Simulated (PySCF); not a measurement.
## C₄H₇NOSi: NMR shielding calculation

C₄H₇NOSi, computed with GIAO PBE0/pcSseg-1 NMR shielding, non-relativistic, gas phase (PySCF 2.14.0).

Some settings of this run were made unusual or wrong on purpose. The geometry comes from this level: GFN2-xTB. Figures and captions count atoms from 1; the log counts them from 0 in places.

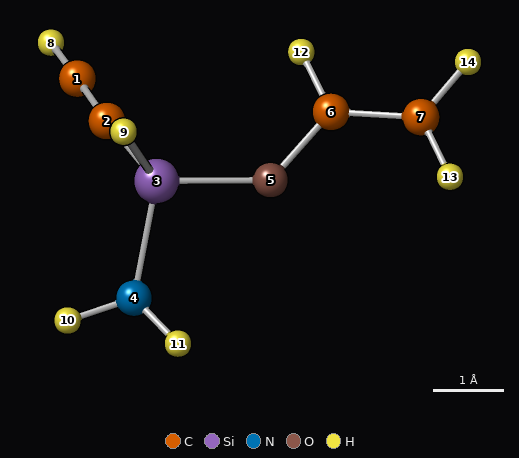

Fig. 1: The structure as given in the input (ball-and-stick view, seen at a tilt; atoms are numbered from 1 in the order of the input).

Input file:
```
{"job": {"kind": "nmr", "xc": "PBE0", "basis": "pcSseg-1", "pop": true, "grid": 0, "scf": {"max_cycle": 98}}, "charge": 0, "multiplicity": 1}
C      2.377706    -1.648055     1.045093
C      1.725988    -0.666485     0.809017
Si     0.638494     0.801510     0.481924
N      1.432524     1.827274    -0.639897
O     -0.704544     0.397056    -0.353210
C     -1.530828    -0.652880    -0.224487
C     -2.711055    -0.707213    -0.817565
H      2.963066    -2.500507     1.241082
H      0.236298     1.367117     1.777608
H      2.270442     2.302808    -0.355504
H      0.874213     2.409372    -1.241929
H     -1.161034    -1.466458     0.391423
H     -3.069668     0.104489    -1.425495
H     -3.342280    -1.568502    -0.710225
```

The first line tells a small driver script what to run in PySCF; the rest is the geometry in Å.

Launch command:
```bash
OMP_NUM_THREADS=1 python <driver script> task.json out
```

Log:
```
final grid: 12456 points
cycle   1  E = -575.4096101378  dE =  9.520e-01  |g| = 7.762e-01  |ddm| = 3.493e+00
cycle   2  E = -575.3180471281  dE =  9.156e-02  |g| = 1.044e+00  |ddm| = 1.428e+00
cycle   3  E = -575.5274080612  dE = -2.094e-01  |g| = 1.389e-01  |ddm| = 8.948e-01
cycle   4  E = -575.5308438317  dE = -3.436e-03  |g| = 5.556e-02  |ddm| = 1.316e-01
cycle   5  E = -575.5314440855  dE = -6.003e-04  |g| = 2.719e-02  |ddm| = 5.620e-02
cycle   6  E = -575.5316236793  dE = -1.796e-04  |g| = 6.169e-03  |ddm| = 2.132e-02
cycle   7  E = -575.5316310504  dE = -7.371e-06  |g| = 2.638e-03  |ddm| = 5.928e-03
cycle   8  E = -575.5316327378  dE = -1.687e-06  |g| = 3.094e-04  |ddm| = 2.080e-03
cycle   9  E = -575.5316327571  dE = -1.937e-08  |g| = 1.173e-04  |ddm| = 3.137e-04
cycle  10  E = -575.5316327598  dE = -2.642e-09  |g| = 4.420e-05  |ddm| = 1.238e-04
cycle  11  E = -575.5316327602  dE = -4.511e-10  |g| = 8.822e-06  |ddm| = 4.125e-05
converged SCF energy = -575.5316327602

GIAO shielding tensors (ppm)
atom      isotropic    diamagn.    paramagn.     s11        s22        s33       span
  0 C       86.574     260.393    -173.819     -2.989     11.246    251.464    254.453
  1 C       97.107     263.478    -166.371     -2.657      4.913    289.064    291.720
  2 Si     395.789     880.488    -484.699    368.778    377.531    441.060     72.281
  3 N      248.982     316.545     -67.563    206.701    261.167    279.078     72.377
  4 O      212.477     399.572    -187.095    144.537    210.099    282.797    138.260
  5 C       35.589     252.673    -217.083    -76.268     70.414    112.622    188.890
  6 C       87.580     254.545    -166.965    -17.502    118.783    161.458    178.960
  7 H       29.839      32.987      -3.148     24.710     24.946     39.860     15.151
  8 H       26.464      29.098      -2.634     23.568     24.103     31.720      8.152
  9 H       31.530      28.814       2.717     24.291     27.077     43.223     18.932
 10 H       30.805      30.893      -0.089     23.221     27.383     41.810     18.589
 11 H       24.859      31.646      -6.787     21.194     24.129     29.254      8.059
 12 H       26.851      30.801      -3.950     23.849     25.266     31.437      7.589
 13 H       27.181      29.009      -1.828     24.927     26.156     30.461      5.534
```

Outcome:

| quantity | value |
| --- | --- |
| outcome | converged |
| total energy | −575.531633 hartree |
| HOMO | −6.78 eV |
| LUMO | −0.35 eV |
| dipole moment | 1.40 D |
| isotropic shielding, C | 35.6 to 97.1 ppm |
| isotropic shielding, Si | 395.8 ppm |
| isotropic shielding, N | 249.0 ppm |
| isotropic shielding, O | 212.5 ppm |
| isotropic shielding, H | 24.9 to 31.5 ppm |
| hardware | 1 CPU thread, shared host |
| wall time | 15 s |
| peak memory | 0.82 GiB |

What went wrong:

Some settings of this run were drawn to be unusual or wrong; see grid = 0. It converged; results that depend on the unusual settings are not reference values.

Hardware used: one thread of Intel Xeon Platinum 8488C. The machine was shared with other jobs.
